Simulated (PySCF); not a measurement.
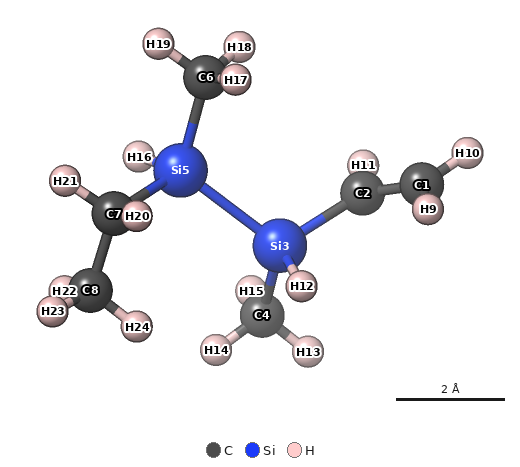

**Figure 1.** The structure (ball-and-stick view, seen at an oblique angle; atoms are numbered from 1 in the order of the input). Bond lengths as drawn: C–C 1.34 to 1.55 Å, C–H 1.08 to 1.10 Å, C–Si 1.89 to 1.93 Å, H–Si 1.47 Å and Si–Si 2.35 Å.

Run report: C6H16Si2, NMR shielding calculation

System: C6H16Si2.
Method: GIAO OLYP/6-31G* NMR shielding, non-relativistic, gas phase (PySCF 2.14.0).

The geometry comes from this level: GFN1-xTB. Figures and captions count atoms from 1; the log counts them from 0 in places.

Input file:
```
{"job": {"xc": "OLYP", "basis": "6-31G*", "grid": 1, "kind": "nmr", "pop": false}, "charge": 0, "multiplicity": 1}
C      3.573719    -0.412973    -0.597488
C      2.671103     0.085173     0.257043
Si     0.939266     0.694494    -0.196338
C      0.777931     2.494645     0.442613
Si    -0.748988    -0.724979     0.625957
C     -0.231044    -2.565538     0.735105
C     -2.345990    -0.622712    -0.450066
C     -2.867478     0.814272    -0.675166
H      3.387620    -0.485965    -1.663228
H      4.548158    -0.770718    -0.280870
H      2.981673     0.100837     1.307593
H      0.940074     0.782249    -1.660236
H      1.542891     3.159628     0.023521
H     -0.187840     2.951298     0.196935
H      0.875702     2.571425     1.532433
H     -1.172451    -0.362687     1.984428
H      0.073060    -2.986331    -0.231079
H      0.617125    -2.728098     1.410795
H     -1.037983    -3.210467     1.104129
H     -2.189702    -1.074234    -1.442589
H     -3.164982    -1.208973    -0.004505
H     -3.099191     1.300130     0.274542
H     -3.774304     0.799150    -1.282219
H     -2.120105     1.420137    -1.193282
```

The first line tells a small driver script what to run in PySCF; the rest is the geometry in Å.

Hardware: 1 CPU thread, shared host.

Run as:
```bash
OMP_NUM_THREADS=1 python <driver script> task.json out
```

Log:
```
final grid: 83456 points
cycle   1  E = -816.9016509774  dE =  6.742e-02  |g| = 7.899e-01  |ddm| = 4.140e+00
cycle   2  E = -816.6837687609  dE =  2.179e-01  |g| = 1.162e+00  |ddm| = 2.155e+00
cycle   3  E = -817.0779484872  dE = -3.942e-01  |g| = 8.186e-02  |ddm| = 1.348e+00
cycle   4  E = -817.0789818975  dE = -1.033e-03  |g| = 6.262e-02  |ddm| = 1.401e-01
cycle   5  E = -817.0799619661  dE = -9.801e-04  |g| = 2.080e-02  |ddm| = 6.879e-02
cycle   6  E = -817.0800938798  dE = -1.319e-04  |g| = 4.583e-03  |ddm| = 2.725e-02
cycle   7  E = -817.0800995737  dE = -5.694e-06  |g| = 1.358e-03  |ddm| = 6.229e-03
cycle   8  E = -817.0801001186  dE = -5.448e-07  |g| = 2.545e-04  |ddm| = 1.904e-03
cycle   9  E = -817.0801001379  dE = -1.930e-08  |g| = 8.430e-05  |ddm| = 4.123e-04
cycle  10  E = -817.0801001397  dE = -1.832e-09  |g| = 2.392e-05  |ddm| = 1.011e-04
cycle  11  E = -817.0801001398  dE = -1.589e-10  |g| = 6.759e-06  |ddm| = 3.663e-05
converged SCF energy = -817.0801001398

GIAO shielding tensors (ppm)
atom      isotropic    diamagn.    paramagn.     s11        s22        s33       span
  0 C       66.673     254.807    -188.134    -36.049     72.035    164.032    200.081
  1 C       67.140     255.299    -188.159    -32.152     57.362    176.210    208.362
  2 Si     422.020     883.651    -461.631    397.288    419.762    449.011     51.723
  3 C      191.667     249.251     -57.584    185.966    194.028    195.006      9.040
  4 Si     425.604     882.777    -457.173    394.021    433.325    449.465     55.444
  5 C      193.065     249.242     -56.177    188.738    195.058    195.398      6.661
  6 C      177.783     245.225     -67.442    170.178    175.341    187.829     17.651
  7 C      176.402     248.453     -72.051    168.764    171.250    189.194     20.430
  8 H       26.338      32.840      -6.503     22.797     25.661     30.556      7.759
  9 H       26.312      28.183      -1.871     23.172     25.794     29.971      6.799
 10 H       26.055      29.909      -3.854     23.666     25.934     28.565      4.899
 11 H       27.807      33.857      -6.050     25.554     26.490     31.377      5.824
 12 H       31.864      29.212       2.653     27.536     29.097     38.959     11.423
 13 H       32.094      31.055       1.039     27.275     30.842     38.165     10.890
 14 H       31.923      30.731       1.192     28.170     29.749     37.849      9.679
 15 H       28.077      32.518      -4.441     25.771     26.283     32.177      6.405
 16 H       32.185      31.642       0.543     28.481     30.106     37.968      9.487
 17 H       32.157      30.968       1.189     27.414     30.243     38.815     11.401
 18 H       32.109      29.883       2.226     27.515     29.684     39.128     11.614
 19 H       31.198      31.592      -0.394     27.010     30.544     36.041      9.031
 20 H       31.088      30.114       0.974     25.959     30.315     36.991     11.032
 21 H       31.246      31.045       0.201     27.770     29.629     36.339      8.569
 22 H       31.005      29.692       1.312     26.092     28.803     38.120     12.028
 23 H       31.262      31.797      -0.536     26.660     31.465     35.660      9.000
```

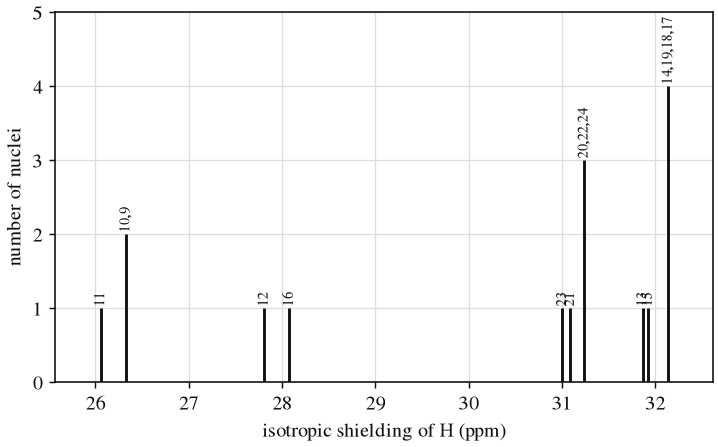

**Figure 2.** Isotropic shieldings of the hydrogen nuclei in this fixed geometry, labelled by atom number; shielding grows to the right, so chemical shift grows to the left. The least shielded is H11 (26.1 ppm), the most shielded H17 (32.2 ppm).

Key numbers:

| quantity | value |
| --- | --- |
| outcome | converged |
| total energy | −817.080100 hartree |
| HOMO | −5.78 eV |
| LUMO | −0.71 eV |
| dipole moment | 0.22 D |
| isotropic shielding, C | 66.7 to 193.1 ppm |
| isotropic shielding, Si | 422.0 to 425.6 ppm |
| isotropic shielding, H | 26.1 to 32.2 ppm |
| wall time | 30 s |
| peak memory | 0.71 GiB |

Hardware used: one thread of Arm Neoverse V1. The machine was shared with other jobs.
